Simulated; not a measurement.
## What other settings do to the phonons of KRbPdC2 (built on the sites of a database entry of Rb2PdC2)

Which inputs matter for the phonons of KRbPdC2 (built on the sites of a database entry of Rb2PdC2), and which break the run?

Calculated with an electronic-structure code; DFT PBEsol, scalar-relativistic, plane waves, PAW.

The structure was built from a prototype and need not be the compound's stable phase.

### Step 1. The structure

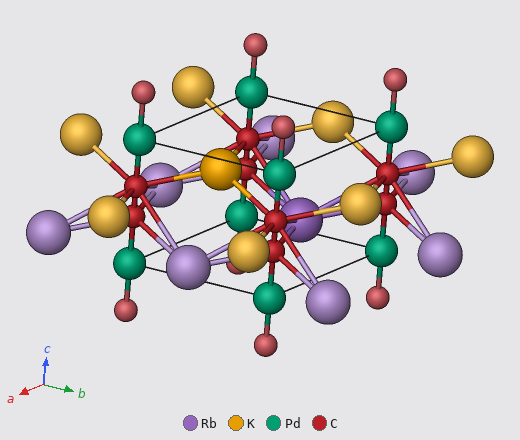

Start, viewed from a free direction; rubidium purple, potassium orange, palladium teal, carbon red. Some periodic images of atoms are drawn too.

### Step 2. Zone-centre response

The cell comes from relaxations at this level that are not shown. The zone centre comes first: it holds the modes that light can see, as far as symmetry allows. The response to a homogeneous field gives the Born charges and the dielectric tensor.

File input.yaml:

```yaml
crystal:
  lattice:
    - [5.2148474285, 0.0, 0.0]
    - [-2.6074237142, 4.5161903499, 0.0]
    - [0.0, 0.0, 5.2390560334]
  atoms:
    - { symbol: Rb, position: [0.3333333333, 0.6666666667, 0.2804376921] }
    - { symbol: K, position: [0.6666666667, 0.3333333333, 0.7232373603] }
    - { symbol: Pd, position: [0.0, 0.0, -0.001957735] }
    - { symbol: C, position: [0.0, 0.0, 0.3780212661] }
    - { symbol: C, position: [0.0, 0.0, 0.6202614166] }
kpoints:
  mp_grid: { grid: [6, 6, 4] }
hamiltonian:
  xc: pbesol
scf:
  occupations: { method: fixed }
output:
  eigenvalues: true
phonons:
  method: dfpt
  dielectric: true
  rigid_motions: translations
```

The run is started by

```sh
dft run input.yaml --threads 8 --pin off --max-ram 14336MiB --backend cpu --events-out ev --progress --plain --runs-dir out
```

Numbers of over 12 decimals in the logs are rounded to 6 here.

Log:

```text
Engine: dft, aarch64-unknown-linux-gnu
Pseudopotentials: kind: paw
Pseudopotential: Rb, paw, valence charge 9, recommended cutoff 420 eV (normal), Rb.paw
Pseudopotential: K, paw, valence charge 9, recommended cutoff 420 eV (normal), K.paw
Pseudopotential: Pd, paw, valence charge 18, recommended cutoff 420 eV (normal), Pd.paw
Pseudopotential: C, paw, valence charge 4, recommended cutoff 420 eV (normal), C.paw
Functional definition: PBEsol
  exchange = pbesol_x
  correlation = pbesol_c
Crystal: 5 atoms, lattice volume = 123.386 Å³
Basis set: ecut = 420 eV, 2411 PW (Γ), exchange–correlation on 72×72×72 points (8 copies of the dense FFT grid, shifted against one another)
Bands: 27, of which v1, the nominal top of the filled ones, is band 22 counted from 1 (21 counted from 0)
Symmetry: 6 space group operations
k-points: 47 of 144 (irreducible under 2 space group operations, time reversal used)
Non-local potential: Rb, projectors of the file, l = 0: 3, l = 1: 2, l = 2: 2
Non-local potential: K, projectors of the file, l = 0: 3, l = 1: 2, l = 2: 2
Non-local potential: Pd, projectors of the file, l = 0: 2, l = 1: 2, l = 2: 2, l = 3: 1
Non-local potential: C, projectors of the file, l = 0: 2, l = 1: 2, l = 2: 1
PAW form: soft (Blöchl's): semilocal exchange-correlation on the pseudo side does not see the compensation charge
PAW frozen core: Rb, regenerated for the run's functional, and the local potential with it (the file was generated under x = pbe(κ = 0.804, μ = 0.219515), c = pbe(β = 0.066725))
PAW frozen core: K, regenerated for the run's functional, and the local potential with it (the file was generated under x = pbe(κ = 0.804, μ = 0.219515), c = pbe(β = 0.066725))
PAW frozen core: Pd, regenerated for the run's functional, and the local potential with it (the file was generated under x = pbe(κ = 0.804, μ = 0.219515), c = pbe(β = 0.066725))
PAW frozen core: C, regenerated for the run's functional, and the local potential with it (the file was generated under x = pbe(κ = 0.804, μ = 0.219515), c = pbe(β = 0.066725))
PAW one-centre angular grid: Rb, 110 points (default); XC on 64 Gauss nodes
PAW one-centre angular grid: K, 110 points (default); XC on 64 Gauss nodes
PAW one-centre angular grid: Pd, 590 points (default); XC on 64 Gauss nodes
PAW one-centre angular grid: C, 110 points (default); XC on 64 Gauss nodes
Initial density: superposition of atomic densities (neutral atoms: chi_scale 0, normalization atom), corrected by the library's trained network
Initial wavefunctions: pseudopotential atomic-orbital guess
Functional: x = pbesol(κ = 0.804, μ = 0.123457), c = pbesol(β = 0.046)
SCF iter   1: F=—  HF=-12132.686981 eV  |F-HF|=—  |Δ(HF+E_count)|=         —  Δρ=5.52e-3  dr2=5.73e-2  ethr=1.77e-3  ⟨swp⟩=4.8  Hψ=4824  notcnv=0  defer=141
preconditioner: auto → Resta (q_TF=auto, 2.298 Å⁻¹)  ε∞=4.1  [insulator: Δε(μ)=1.306 eV  Ē_g=10.655 eV  n_scr=20 (ndim 8)  ℏωp=18.9 eV  f_vac=0.136  ε∞_Penn≈4.1]
SCF iter   2: F=—  HF=-12132.675504 eV  |F-HF|=—  |Δ(HF+E_count)|=   1.15e-2  Δρ=2.23e-3  dr2=7.25e-3  ethr=1.30e-4  ⟨swp⟩=2.0  Hψ=2114  notcnv=0  defer=141
SCF iter   3: F=—  HF=-12132.674745 eV  |F-HF|=—  |Δ(HF+E_count)|=   7.59e-4  Δρ=1.06e-3  dr2=2.05e-3  ethr=1.65e-5  ⟨swp⟩=2.0  Hψ=1739  notcnv=0  defer=141
SCF iter   4: F=—  HF=-12132.674586 eV  |F-HF|=—  |Δ(HF+E_count)|=   1.59e-4  Δρ=4.01e-4  dr2=2.19e-4  ethr=4.67e-6  ⟨swp⟩=2.0  Hψ=1578  notcnv=0  defer=141
SCF iter   5: F=—  HF=-12132.674686 eV  |F-HF|=—  |Δ(HF+E_count)|=   1.00e-4  Δρ=1.12e-4  dr2=2.45e-5  ethr=4.97e-7  ⟨swp⟩=2.4  Hψ=1956  notcnv=0  defer=141
SCF iter   6: F=—  HF=-12132.674696 eV  |F-HF|=—  |Δ(HF+E_count)|=   1.01e-5  Δρ=7.52e-5  dr2=1.14e-5  ethr=5.57e-8  ⟨swp⟩=2.0  Hψ=1879  notcnv=0  defer=67
SCF iter   7: F=—  HF=-12132.674700 eV  |F-HF|=—  |Δ(HF+E_count)|=   3.99e-6  Δρ=1.84e-5  dr2=5.68e-7  ethr=2.58e-8  ⟨swp⟩=2.0  Hψ=1827  notcnv=0  defer=51
SCF iter   8: F=—  HF=-12132.674697 eV  |F-HF|=—  |Δ(HF+E_count)|=   3.27e-6  Δρ=4.43e-6  dr2=5.13e-8  ethr=1.29e-9  ⟨swp⟩=2.0  Hψ=1973  notcnv=0  defer=47
SCF iter   9: F=—  HF=-12132.674697 eV  |F-HF|=—  |Δ(HF+E_count)|=   7.20e-8  Δρ=1.39e-6  dr2=4.75e-9  ethr=1.17e-10  ⟨swp⟩=2.0  Hψ=1818  notcnv=0  defer=47
SCF iter  10: F=—  HF=-12132.674697 eV  |F-HF|=—  |Δ(HF+E_count)|=   4.32e-9  Δρ=4.40e-7  dr2=3.95e-10  ethr=1.08e-11  ⟨swp⟩=2.0  Hψ=1950  notcnv=0  defer=47
SCF iter  11: F=-12132.674697 eV  HF=-12132.674697 eV  |F-HF|=5.82e-11  |Δ(HF+E_count)|=  5.84e-10  Δρ=1.98e-7  dr2=7.43e-11  ethr=1.00e-12  ⟨swp⟩=13.9  Hψ=9234  notcnv=0
SCF 1 converged in 11 iterations: F = -12132.674697 eV  dr2 = 7.43e-11
  greatest PAW one-centre occupation: 0.999 electrons in one spin orbital (limit 2), on the Pd atom at site 2 (counted from 0), in its partial waves of l = 0
DFPT response loops at Γ: preconditioner auto → Resta (q_TF=auto, 2.298 Å⁻¹)  ε∞=6.5 (no band partly filled); β = 1.00, the filter's whole step (`scf.mixing.beta` (0.50) is not read by the response loops at its default; to damp them type it under 1.00, their step now; it binds the ground state too); Broyden in place of MSR1
── the response to a field inside a basis, on 14×14×12 k-points: an SCF that follows is theirs, and a resumed run solves both again ──
Bands: 23, of which v1, the nominal top of the filled ones, is band 22 counted from 1 (21 counted from 0)
k-points: 630 of 2352 (irreducible under 2 space group operations, time reversal used)
Initial density: handed on by an earlier stage of this run
Initial wavefunctions: pseudopotential atomic-orbital guess (no wavefunctions were taken with the density)
Eigensolver: Dense (630 Hₖ)
SCF iter   1: F=—  HF=-12132.676738 eV  |F-HF|=—  |Δ(HF+E_count)|=         —  Δρ=5.51e-4  dr2=4.14e-4  ethr=1.00e-1
preconditioner: auto → Resta (q_TF=auto, 2.298 Å⁻¹)  ε∞=5.4  [insulator: Δε(μ)=1.528 eV  Ē_g=9.054 eV  n_scr=20 (ndim 8)  ℏωp=18.9 eV  f_vac=0.127  ε∞_Penn≈5.4]
SCF iter   2: F=—  HF=-12132.676682 eV  |F-HF|=—  |Δ(HF+E_count)|=   5.60e-5  Δρ=3.05e-4  dr2=9.52e-5  ethr=9.40e-7
SCF iter   3: F=—  HF=-12132.676667 eV  |F-HF|=—  |Δ(HF+E_count)|=   1.53e-5  Δρ=1.29e-4  dr2=1.02e-5  ethr=2.16e-7
SCF iter   4: F=—  HF=-12132.676666 eV  |F-HF|=—  |Δ(HF+E_count)|=   9.76e-7  Δρ=1.64e-5  dr2=4.10e-7  ethr=2.31e-8
SCF iter   5: F=-12132.676666 eV  HF=-12132.676666 eV  |F-HF|=3.22e-8  |Δ(HF+E_count)|=   5.77e-8  Δρ=4.38e-6  dr2=3.73e-8  ethr=9.31e-10
SCF 1 converged in 5 iterations: F = -12132.676666 eV  dr2 = 3.73e-8
DFPT response loops at Γ: preconditioner auto → Resta (q_TF=auto, 2.298 Å⁻¹)  ε∞=6.2 (no band partly filled); β = 1.00, the filter's whole step (`scf.mixing.beta` (0.50) is not read by the response loops at its default; to damp them type it under 1.00, their step now; it binds the ground state too); Broyden in place of MSR1
WARN: field response: inside a basis, on 14×14×12 points, no mesh in reach settles it: take ε∞, Z* and everything formed from them with what they may err, as stated (eps_inf_uncertainty, zstar_uncertainty_e), and compare with field_mesh: kpoints on a denser kpoints.mp_grid
WARN: field response: ε∞ stands inside a basis, on 14×14×12 points; the force constants stand on the 6×6×4 k-mesh, whose period is 9.33 times the interband length at k = (0.0000, -0.5000, -0.5000), direct gap 1.452 eV, under 14: take them and everything formed from them as unconverged, and compare with a denser kpoints.mp_grid
SCF converged after 11 iterations
Free energy (F): -12132.674697 eV
Harris-Foulkes:  -12132.674697 eV  (|F-HF|=5.82e-11)
Internal energy: -12132.674697 eV  (E = F + TS)
E sigma→0 (E₀):  -12132.674697 eV
Fermi energy:    5.267887 eV
--- Per-component energies (eV) ---
  E_band       = -552.522556
  E_kinetic    = 1135.970968
  E_local      = -4917.352313  (includes V_loc(G=0)·N_el)
  E_nonlocal   = 462.339742
  E_hartree    = 1902.583043
  E_xc         = -524.416729
  E_vxc        = -627.780189  (∫ρ·V_xc dr)
  E_paw        = -7206.259549  (= ΣΔE_a)
  E_vpaw       = -410.867196  (= ΣTr[D̂ρ^β])
  E_aug_tail   = 0.000197  (compensation charges beyond the density's cutoff)
  E_ewald      = -2986.116338
  E_core_change = 0.576281  (= ΣΔE_core)
  E_smearing   = -0.000000  (= −TS)
  E_closure    = 0.000000  (closes the sum)
  Σ components = -12132.674697   (vs F -12132.674697, Δ=0.00e0)
--- Band table (eV; the first three rows and the last of 47) ---
  k-point 0: bands = [... 18 lower, 3.2887, 3.7775, 4.0978, 4.0978, 9.2340, 9.3511, 10.4122, 10.4122, ... 1 higher]
  k-point 1: bands = [... 18 lower, 4.0846, 4.0846, 4.3617, 4.3617, 8.7834, 8.7834, 9.0360, 9.9037, ... 1 higher]
  k-point 2: bands = [... 18 lower, 4.0845, 4.0845, 5.2679, 5.2679, 7.7088, 7.7088, 8.9822, 9.8881, ... 1 higher]
  k-point 46: bands = [... 18 lower, 4.1005, 4.2642, 4.3904, 4.6509, 7.5782, 8.4585, 9.2797, 10.1562, ... 1 higher]
--- Phonons (Γ-DFPT): 10 representative perturbations + reference, on 47 of 144 k-points (Σ response iterations 33) ---
  k mesh reduced under 2 symmetry operations, with k and −k counted as one. Each operation leaves every solved perturbation unchanged. A smaller set is not considered because the run solves the response to a homogeneous field
  ASR residual: 2.073e-4 → 0.000e0 eV/Å²; symmetrization residual: 4.809e-6 eV/Å²
  ASR residual per site (eV/Å²): 7.40e-5 1.20e-5 2.07e-4 2.00e-4 1.45e-4
  Γ frequencies (cm⁻¹): 0.00 0.00 0.00 43.02 82.98 98.36 98.36 113.08 113.08 301.02 301.02 352.50 352.50 528.07 1842.70
  ε∞ (high-frequency dielectric tensor):
        3.613367    -0.000000     0.000000
       -0.000000     3.613367     0.000000
        0.000000     0.000000     8.847794
  ε⁰ (static dielectric tensor: ions relaxed, cell fixed):
        6.377527     0.000000     0.000000
        0.000000     6.377527     0.000000
        0.000000     0.000000    21.338095
  ε⁰ − ε∞ (ionic part):
        2.764160     0.000000     0.000000
        0.000000     2.764160     0.000000
        0.000000     0.000000    12.490301
  softest optical mode at Γ: 43.02 cm⁻¹; the repairs (sum rule, projections) moved no ω² at Γ by more than (2.48 cm⁻¹)²
  Born effective charges Z* (e; rows j = field, columns β = displacement):
    site 0:
         1.18328   -0.00000    0.00000
         0.00000    1.18328    0.00000
         0.00000    0.00000    0.96138
    site 1:
         1.21286   -0.00000    0.00000
        -0.00000    1.21286    0.00000
         0.00000    0.00000    0.99672
    site 2:
        -0.98138    0.00000    0.00000
         0.00000   -0.98138   -0.00000
         0.00000    0.00000   -2.72540
    site 3:
        -0.71693    0.00000   -0.00000
         0.00000   -0.71693   -0.00000
        -0.00000   -0.00000    0.47699
    site 4:
        -0.69783   -0.00000   -0.00000
        -0.00000   -0.69783   -0.00000
        -0.00000   -0.00000    0.29031
  Z* charge neutrality: 4.221e-3 e pre-enforcement
  solved inside a basis spanned on kpoints, on 14×14×12 k-points, which do not settle them: ε∞ is read to err by 7.2e-2, Z* by 2.8e-2 e (field_mesh: kpoints solves on kpoints); Z* is corrected for what the basis lacks
  optical modes at Γ without the LO–TO term, one row a degenerate level:
      ω (cm⁻¹)  modes    IR ((D/Å)²/amu)
         43.02      1             1.2675
         82.98      1             0.2213
         98.36      2             0.4039
        113.08      2             3.1006
        301.02      2             3.1603
        352.50      2             0.0900
        528.07      1             1.5238
       1842.70      1             0.0323
  optical modes at Γ + LO–TO along q̂ = [1.0000, 0.0000, 0.0000]:
      ω (cm⁻¹)  modes    IR ((D/Å)²/amu)
         43.02      1             1.2675
         82.98      1             0.2213
         98.36      1             0.2020
         99.68      1             0.0139
        113.08      1             1.5503
        141.72      1             1.3958
        301.02      1             1.5802
        314.49      1             1.8769
[...]
optical modes at Γ + LO–TO along q̂ = [0.0000, 1.0000, 0.0000]:
      ω (cm⁻¹)  modes    IR ((D/Å)²/amu)
[...]
352.50      1             0.0450
        352.94      1             0.0909
        528.07      1             1.5238
       1842.70      1             0.0323
  optical modes at Γ + LO–TO along q̂ = [0.0000, 0.0000, 1.0000]:
      ω (cm⁻¹)  modes    IR ((D/Å)²/amu)
         63.13      1             0.8606
         87.34      1             0.5960
         98.36      2             0.4039
        113.08      2             3.1006
        301.02      2             3.1603
        352.50      2             0.0900
        530.91      1             1.5558
       1842.72      1             0.0324
```

It took 1.8 min on 8 threads of Arm Neoverse V2, shared host; peak memory 4.1 GiB; 13 min of CPU time.

A gap read on the k-mesh alone can miss the band edges.

Numbers from this step:

* gap on the k-mesh: 1.436 eV
* volume per atom: 24.68 Å³
* sum-rule residual before enforcement: 2.07e-4 eV/Å²
* miss of the charge sum rule: 0.004221 e
* estimated error of the dielectric tensor: 0.07226
* estimated error of the Born charges: 0.02816 e
* point group: 3m
* highest optical mode at the zone centre (no LO-TO term): 1843 cm⁻¹
* lowest optical zone-centre mode: 43.02 cm⁻¹
* mean high-frequency dielectric constant: 5.358
* largest Born charge (third of the trace): -1.563 e
* mean static dielectric constant: 11.36
* top of the zone-centre spectrum with the field: 1843 cm⁻¹

Without the LO-TO term. Patterns of degenerate modes are one choice out of their space. The modes at Γ (shares of kinetic energy by element, %):

| mode | frequency (cm⁻¹) | symmetry | Rb % | K % | Pd % | C % |
| --- | --- | --- | --- | --- | --- | --- |
| 1 | 0.0 | acoustic | 34 | 15 | 42 | 9 |
| 2 | 0.0 | acoustic | 34 | 15 | 42 | 9 |
| 3 | 0.0 | acoustic | 34 | 15 | 42 | 9 |
| 4 | 43.0 | A1 | 42 | 10 | 39 | 9 |
| 5 | 83.0 | A1 | 25 | 75 | 0 | 0 |
| 6 | 98.4 | E | 64 | 16 | 18 | 2 |
| 7 | 98.4 | E | 64 | 16 | 18 | 2 |
| 8 | 113.1 | E | 1 | 67 | 30 | 1 |
| 9 | 113.1 | E | 1 | 67 | 30 | 1 |
| 10 | 301.0 | E | 1 | 1 | 10 | 88 |
| 11 | 301.0 | E | 1 | 1 | 10 | 88 |
| 12 | 352.5 | E | 1 | 0 | 0 | 99 |
| 13 | 352.5 | E | 1 | 0 | 0 | 99 |
| 14 | 528.1 | A1 | 0 | 0 | 19 | 81 |
| 15 | 1842.7 | A1 | 0 | 0 | 0 | 100 |

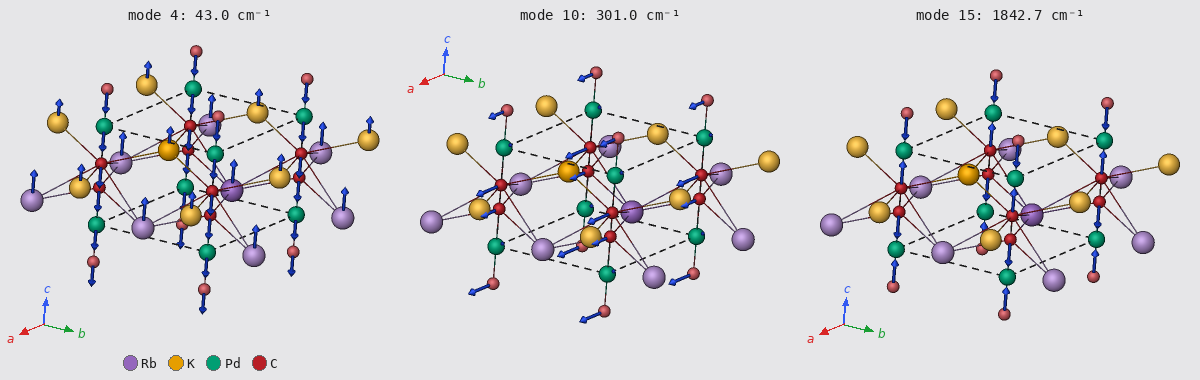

Displacement patterns of modes 4, 10 and 15 at Γ; arrows are exaggerated. Some periodic images of atoms are drawn too.

Before it was imposed, the acoustic sum rule was missed by 2.1e-4 eV/Å² and the charge sum rule by 0.0042 e. Small misses are needed for a sound result but don't prove that mesh and cutoff are converged. The lowest optical mode is real, 43.0 cm⁻¹.

The log warns of the k mesh: “the force constants stand on the 6×6×4 k-mesh, whose period is 9.33 times the interband length at k = (0.0000, -0.5000, -0.5000), direct gap 1.452 eV, under 14: take them and everything formed from them as unconverged”.

[end of part 1 of 3]

[Logs are printed without paths, hosts, clocks, repeated set-up lines and the standing remarks that a program may print on its own settings, such as how far it seeks lower states.]

[Hosts, paths, dates, database ids (printed as entryN), source tags and the programs' standing remarks are cut or masked in the printed files.]
